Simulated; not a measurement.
Geometry relaxation of C$_{2}$H$_{6}$In (part 1 of 2)

The run: geometry relaxation of C$_{2}$H$_{6}$In, multiplicity 2. Method and program: B3LYP/def2-SVP, UKS, core potentials def2-SVP.

Figures and captions count atoms from 1; the log counts them from 0 in places.

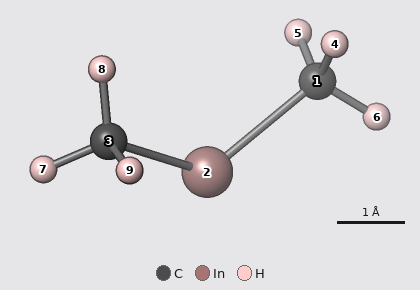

The structure as given in the input (ball-and-stick view, seen at a tilt; atoms are numbered from 1 in the order of the input). Sticks mark near contacts. Bond lengths as drawn: C–H 1.09 Å and C–In 2.16 Å.

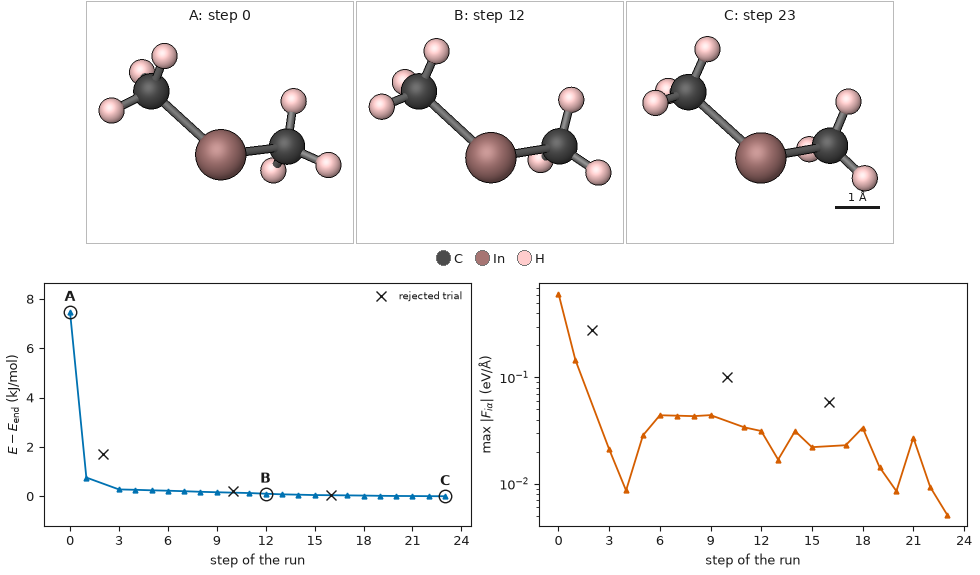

Frames of the relaxation (ball-and-stick view, seen at a tilt) above the curves, on which the letters mark them (the first geometry is step 0 here and step 1 in the log).

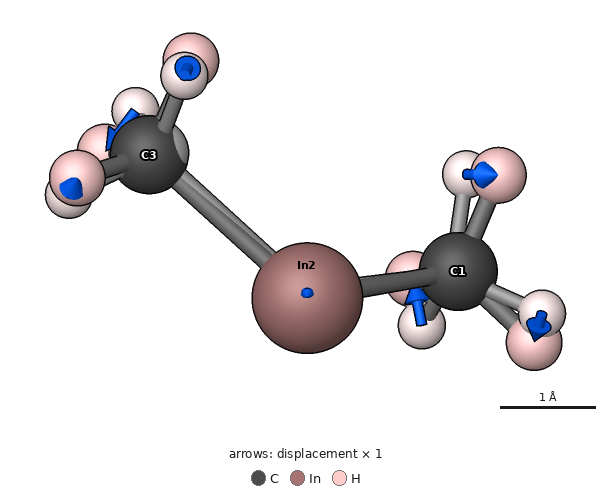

Start (faint) and end (solid) with the displacements as blue arrows, at true length (ball-and-stick view, seen at a tilt). The two geometries are laid on each other by the best rigid fit. After 23 geometry steps the energy has fallen by 7.47 kJ/mol. The largest force component goes from 0.62 to 0.0051 eV/Å. The line search rejected the trial steps at points 2, 10, 16 (counted from 0) and went back. The largest moves after the best rigid fit, 0.54 Å, are those of H4 and H8. Largest moves by element: H 0.54 Å, In 0.09 Å, C 0.07 Å. Among the contacts that change: C1–In2 2.164 → 2.248 Å, C1–H4 1.091 → 1.102 Å. Among the angles that change: C1–In2–C3 120.0° → 116.8°, In2–C1–H4 111.3° → 108.3°. (Atoms are counted from 1 in the order of the input.)

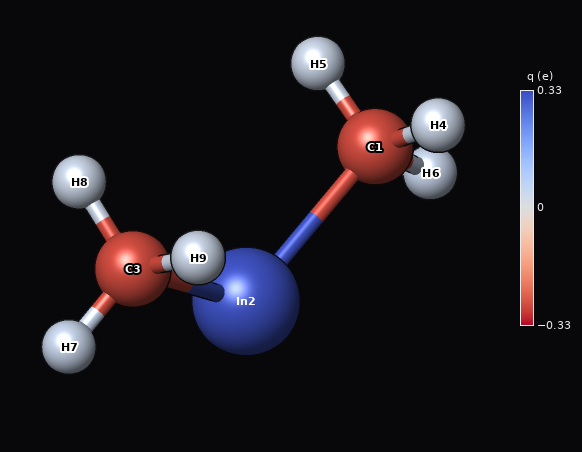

Mulliken charges, as the colour of each atom (ball-and-stick view, seen at a tilt; atoms are numbered from 1 in the order of the input). By element: C −0.27, In +0.32 and H +0.03 to +0.04 e.

These pictures come from the run below.

**Input**
```yaml
crystal:
  periodic: [false, false, false]
  atoms:
    - {symbol: C, position_ang: [-0.506200, 1.897900, -0.902800]}
    - {symbol: In, position_ang: [0.007900, -0.003300, -0.006900]}
    - {symbol: C, position_ang: [1.475300, -0.088600, 1.581000]}
    - {symbol: H, position_ang: [0.329400, 2.598000, -0.853700]}
    - {symbol: H, position_ang: [-1.344900, 2.339400, -0.357000]}
    - {symbol: H, position_ang: [-0.811500, 1.777000, -1.943300]}
    - {symbol: H, position_ang: [1.276400, -0.918200, 2.261200]}
    - {symbol: H, position_ang: [1.500700, 0.842500, 2.149300]}
    - {symbol: H, position_ang: [2.467200, -0.242700, 1.146600]}
basis:
  gaussian: {orbitals: def2-SVP}
magnetization: {spin_polarized: true, initial_magnetization: 1}
hamiltonian: {xc: {name: B3LYP}}
relax: {}
```

Command:
```bash
dft run molecule.yaml --threads 1 --pin off --max-ram 3480MiB --events-out events.jsonl --progress --plain --runs-dir runs
```

**The program's output**
```
The last accepted step is kept in runs//last_step.txt (removed where the run ends without a failure and the disk answers)
Functional definition: B3LYP
  name "B3LYP"
  parameter a0 = 0.2
  parameter ax = 0.72
  parameter ac = 0.81
  exchange = (1 - a0 - ax)*slater_x + ax*b88_x + a0*exact_x
  correlation = (1 - ac)*vwn_rpa_c + ac*lyp_c
1023 factors; integrals over basis functions are off by at most 3.1e-4 eV
mean field evaluation 1: about -7332.0867 eV, gradient 4.9e1 eV
mean field evaluation 2: about -7318.4726 eV, gradient 6.5e1 eV
mean field evaluation 4: about -7344.8260 eV, gradient 1.2e0 eV
mean field evaluation 8: about -7344.8478 eV, gradient 1.8e-2 eV
mean field evaluation 16: about -7344.8478 eV, gradient 3.7e-5 eV
mean field -7344.84779141 eV, -269.9181778176 hartree, gradient 3.7e-5 eV, S^2 0.752174; 0 other end points of the search recorded, 0 dependent functions left out
the calculation of the forces begins
reference -7344.84803656 eV, -269.9181868266 hartree; 20, 19 occupied and 64, 65 virtual orbitals, 1023 factors
relax step   1: F+E_penalty+E_count = -7344.84779141 eV  Δ(F+E_penalty+E_count) = +0.000e0 eV  max|allowed force component| = 6.155e-1 eV/Å  Δτ_max = 0.0000 Å  (27 SCF iters, accepted)
these checks for a lower state are left out or cut short: starts, cluster_reference, orbital_swaps, neighbouring_geometries, increment
1023 factors; integrals over basis functions are off by at most 3.2e-4 eV
mean field -7344.91737850 eV, -269.9207350960 hartree, gradient 1.4e-5 eV, S^2 0.753063; 0 other end points of the search recorded, 0 dependent functions left out
[... from here on the field's lines of each further geometry are left out, up to the last ...]
relax step   2: F+E_penalty+E_count = -7344.91737850 eV  Δ(F+E_penalty+E_count) = -6.959e-2 eV  max|allowed force component| = 1.461e-1 eV/Å  Δτ_max = 0.0837 Å  (32 SCF iters, accepted)
relax step   3: F+E_penalty+E_count = -7344.90749362 eV  Δ(F+E_penalty+E_count) = +9.885e-3 eV  max|allowed force component| = 2.802e-1 eV/Å  Δτ_max = 0.1055 Å  (27 SCF iters, rejected (line search))
relax step   4: F+E_penalty+E_count = -7344.92237133 eV  Δ(F+E_penalty+E_count) = -4.993e-3 eV  max|allowed force component| = 2.110e-2 eV/Å  Δτ_max = 0.0491 Å  (28 SCF iters, accepted)
relax step   5: F+E_penalty+E_count = -7344.92252409 eV  Δ(F+E_penalty+E_count) = -1.528e-4 eV  max|allowed force component| = 8.641e-3 eV/Å  Δτ_max = 0.0136 Å  (24 SCF iters, accepted)
relax step   6: F+E_penalty+E_count = -7344.92274441 eV  Δ(F+E_penalty+E_count) = -2.203e-4 eV  max|allowed force component| = 2.852e-2 eV/Å  Δτ_max = 0.0369 Å  (27 SCF iters, accepted)
relax step   7: F+E_penalty+E_count = -7344.92291030 eV  Δ(F+E_penalty+E_count) = -1.659e-4 eV  max|allowed force component| = 4.409e-2 eV/Å  Δτ_max = 0.0305 Å  (26 SCF iters, accepted)
relax step   8: F+E_penalty+E_count = -7344.92312068 eV  Δ(F+E_penalty+E_count) = -2.104e-4 eV  max|allowed force component| = 4.370e-2 eV/Å  Δτ_max = 0.0245 Å  (28 SCF iters, accepted)
relax step   9: F+E_penalty+E_count = -7344.92336145 eV  Δ(F+E_penalty+E_count) = -2.408e-4 eV  max|allowed force component| = 4.325e-2 eV/Å  Δτ_max = 0.0330 Å  (26 SCF iters, accepted)
relax step  10: F+E_penalty+E_count = -7344.92355948 eV  Δ(F+E_penalty+E_count) = -1.980e-4 eV  max|allowed force component| = 4.422e-2 eV/Å  Δτ_max = 0.0289 Å  (26 SCF iters, accepted)
relax step  11: F+E_penalty+E_count = -7344.92299586 eV  Δ(F+E_penalty+E_count) = +5.636e-4 eV  max|allowed force component| = 1.012e-1 eV/Å  Δτ_max = 0.0689 Å  (26 SCF iters, rejected (line search))
relax step  12: F+E_penalty+E_count = -7344.92388778 eV  Δ(F+E_penalty+E_count) = -3.283e-4 eV  max|allowed force component| = 3.393e-2 eV/Å  Δτ_max = 0.0338 Å  (26 SCF iters, accepted)
relax step  13: F+E_penalty+E_count = -7344.92417337 eV  Δ(F+E_penalty+E_count) = -2.856e-4 eV  max|allowed force component| = 3.133e-2 eV/Å  Δτ_max = 0.0451 Å  (26 SCF iters, accepted)
relax step  14: F+E_penalty+E_count = -7344.92443300 eV  Δ(F+E_penalty+E_count) = -2.596e-4 eV  max|allowed force component| = 1.687e-2 eV/Å  Δτ_max = 0.0300 Å  (26 SCF iters, accepted)
relax step  15: F+E_penalty+E_count = -7344.92457798 eV  Δ(F+E_penalty+E_count) = -1.450e-4 eV  max|allowed force component| = 3.127e-2 eV/Å  Δτ_max = 0.0408 Å  (26 SCF iters, accepted)
relax step  16: F+E_penalty+E_count = -7344.92473921 eV  Δ(F+E_penalty+E_count) = -1.612e-4 eV  max|allowed force component| = 2.209e-2 eV/Å  Δτ_max = 0.0337 Å  (26 SCF iters, accepted)
relax step  17: F+E_penalty+E_count = -7344.92470930 eV  Δ(F+E_penalty+E_count) = +2.990e-5 eV  max|allowed force component| = 5.912e-2 eV/Å  Δτ_max = 0.0400 Å  (27 SCF iters, rejected (line search))
relax step  18: F+E_penalty+E_count = -7344.92487099 eV  Δ(F+E_penalty+E_count) = -1.318e-4 eV  max|allowed force component| = 2.304e-2 eV/Å  Δτ_max = 0.0197 Å  (27 SCF iters, accepted)
relax step  19: F+E_penalty+E_count = -7344.92494824 eV  Δ(F+E_penalty+E_count) = -7.725e-5 eV  max|allowed force component| = 3.361e-2 eV/Å  Δτ_max = 0.0450 Å  (27 SCF iters, accepted)
relax step  20: F+E_penalty+E_count = -7344.92505130 eV  Δ(F+E_penalty+E_count) = -1.031e-4 eV  max|allowed force component| = 1.434e-2 eV/Å  Δτ_max = 0.0083 Å  (24 SCF iters, accepted)
relax step  21: F+E_penalty+E_count = -7344.92511859 eV  Δ(F+E_penalty+E_count) = -6.728e-5 eV  max|allowed force component| = 8.516e-3 eV/Å  Δτ_max = 0.0238 Å  (27 SCF iters, accepted)
relax step  22: F+E_penalty+E_count = -7344.92514932 eV  Δ(F+E_penalty+E_count) = -3.073e-5 eV  max|allowed force component| = 2.713e-2 eV/Å  Δτ_max = 0.0351 Å  (26 SCF iters, accepted)
relax step  23: F+E_penalty+E_count = -7344.92519819 eV  Δ(F+E_penalty+E_count) = -4.887e-5 eV  max|allowed force component| = 9.315e-3 eV/Å  Δτ_max = 0.0025 Å  (20 SCF iters, accepted)
the calculation of the forces begins
reference -7344.92547800 eV, -269.9210327473 hartree; 20, 19 occupied and 64, 65 virtual orbitals, 1023 factors
relax step  24: F+E_penalty+E_count = -7344.92523334 eV  Δ(F+E_penalty+E_count) = -3.514e-5 eV  max|allowed force component| = 5.119e-3 eV/Å  Δτ_max = 0.0203 Å  (27 SCF iters, accepted)
1023 factors; integrals over basis functions are off by at most 3.8e-4 eV
mean field -7344.92523334 eV, -269.9210237560 hartree, gradient 4.1e-5 eV, S^2 0.753304; 1 other end points of the search recorded, 0 dependent functions left out
the calculation of the forces begins
reference -7344.92547800 eV, -269.9210327473 hartree; 20, 19 occupied and 64, 65 virtual orbitals, 1023 factors
Total energy: -7344.92547800 eV, -269.9210327473 hartree
Atom 0 at    -0.478624     1.911054    -0.974562 Å, force     0.000230     0.003815    -0.000246 eV/Å
Atom 1 at    -0.035551    -0.082582    -0.035729 Å, force    -0.000087    -0.000124    -0.000046 eV/Å
Atom 2 at     1.448061    -0.101747     1.652710 Å, force     0.002625     0.001566     0.002397 eV/Å
Atom 3 at     0.472848     2.352449    -1.313907 Å, force    -0.004617    -0.001597     0.001219 eV/Å
Atom 4 at    -0.922672     2.562267    -0.203659 Å, force     0.002530    -0.003200    -0.004254 eV/Å
Atom 5 at    -1.169672     1.818251    -1.823365 Å, force     0.001931     0.001235     0.002738 eV/Å
Atom 6 at     1.560369    -1.104724     2.086365 Å, force     0.000495     0.003504    -0.001022 eV/Å
Atom 7 at     1.100831     0.603000     2.426048 Å, force     0.002011    -0.003521    -0.003194 eV/Å
Atom 8 at     2.418710     0.244031     1.260499 Å, force    -0.005119    -0.001678     0.002409 eV/Å
Dipole moment:     0.018472     0.035044     0.013302 e Å
```

**Trajectory as extended XYZ (Å, eV, eV/Å), 24 frames, from step=1 to step=24**
```
9
Properties=species:S:1:pos:R:3:forces:R:3 step=1 energy=-7344.84779
C    -0.5062    1.8979   -0.9028   -0.1915   0.4281  -0.2696
In    0.0079   -0.0033   -0.0069   -0.3234  -0.6155  -0.2330
C     1.4753   -0.0886    1.5810    0.3585  -0.1148   0.3859
H     0.3294    2.5980   -0.8537    0.3468   0.1976   0.0289
H    -1.3449    2.3394   -0.3570   -0.2673   0.0810   0.1901
H    -0.8115    1.7770   -1.9433   -0.0818  -0.0376  -0.2899
H     1.2764   -0.9182    2.2612   -0.0608  -0.2306   0.1886
H     1.5007    0.8425    2.1493   -0.0569   0.3561   0.1800
H     2.4672   -0.2427    1.1466    0.2764  -0.0643  -0.1810
9
Properties=species:S:1:pos:R:3:forces:R:3 step=2 energy=-7344.91738
C    -0.5355    1.9288   -0.9448   -0.0121   0.1461   0.0055
In   -0.0112   -0.0398   -0.0209   -0.0658  -0.1259  -0.0482
C     1.5045   -0.1204    1.6224    0.1166   0.0534   0.0706
H     0.3279    2.6078   -0.8788    0.0733   0.0184   0.0045
H    -1.3686    2.3676   -0.3739   -0.0457  -0.0102   0.0606
H    -0.8489    1.8333   -1.9926    0.0072  -0.0849  -0.0490
H     1.3262   -0.9491    2.3201   -0.0815  -0.0553  -0.0034
H     1.5012    0.8323    2.1730   -0.0291   0.0638   0.0269
H     2.4988   -0.2584    1.1699    0.0373  -0.0054  -0.0674
9
Properties=species:S:1:pos:R:3:forces:R:3 step=3 energy=-7344.90749 accepted=F
C    -0.5072    1.9196   -0.9090   -0.0169  -0.2802   0.0670
In   -0.0574   -0.1283   -0.0549    0.1431   0.2729   0.1048
C     1.4902   -0.0842    1.5970   -0.1784  -0.0898  -0.2073
H     0.3963    2.5417   -0.8433    0.0706   0.0167   0.0104
H    -1.3132    2.3662   -0.3092   -0.0571   0.0427   0.0211
H    -0.8321    1.8154   -1.9479   -0.0732   0.0956  -0.1739
H     1.3151   -0.9200    2.2802    0.0656  -0.1078   0.1679
H     1.4205    0.8751    2.1285   -0.0280   0.0644   0.0194
H     2.4820   -0.1834    1.1330    0.0742  -0.0145  -0.0094
9
Properties=species:S:1:pos:R:3:forces:R:3 step=4 energy=-7344.92237
C    -0.5273    1.9277   -0.9356    0.0084   0.0063   0.0211
In   -0.0271   -0.0704   -0.0326    0.0033   0.0064   0.0024
C     1.5011   -0.1099    1.6168    0.0053   0.0201  -0.0108
H     0.3636    2.5743   -0.8813   -0.0096  -0.0051  -0.0069
H    -1.3399    2.3784   -0.3422    0.0074  -0.0060  -0.0002
H    -0.8581    1.8254   -1.9781   -0.0009  -0.0035  -0.0114
H     1.3299   -0.9515    2.3019   -0.0053  -0.0082   0.0070
H     1.4539    0.8438    2.1671    0.0001  -0.0130   0.0000
H     2.4982   -0.2158    1.1583   -0.0088   0.0030  -0.0012
9
Properties=species:S:1:pos:R:3:forces:R:3 step=5 energy=-7344.92252
C    -0.5253    1.9278   -0.9367   -0.0001   0.0020   0.0021
In   -0.0263   -0.0687   -0.0320    0.0039   0.0074   0.0028
C     1.4997   -0.1090    1.6184    0.0020   0.0019  -0.0005
H     0.3669    2.5733   -0.8945   -0.0060  -0.0070  -0.0026
H    -1.3312    2.3818   -0.3370    0.0049  -0.0011  -0.0015
H    -0.8665    1.8212   -1.9759   -0.0003   0.0025  -0.0007
H     1.3326   -0.9581    2.2956    0.0018   0.0004   0.0018
H     1.4475    0.8389    2.1781   -0.0022  -0.0086  -0.0034
H     2.4969   -0.2053    1.1583   -0.0042   0.0024   0.0019
```

Timing: the run behind this (9 atoms in its input) took 2 min on one thread of Arm Neoverse V2. The host was shared with other jobs. The program was a development build.
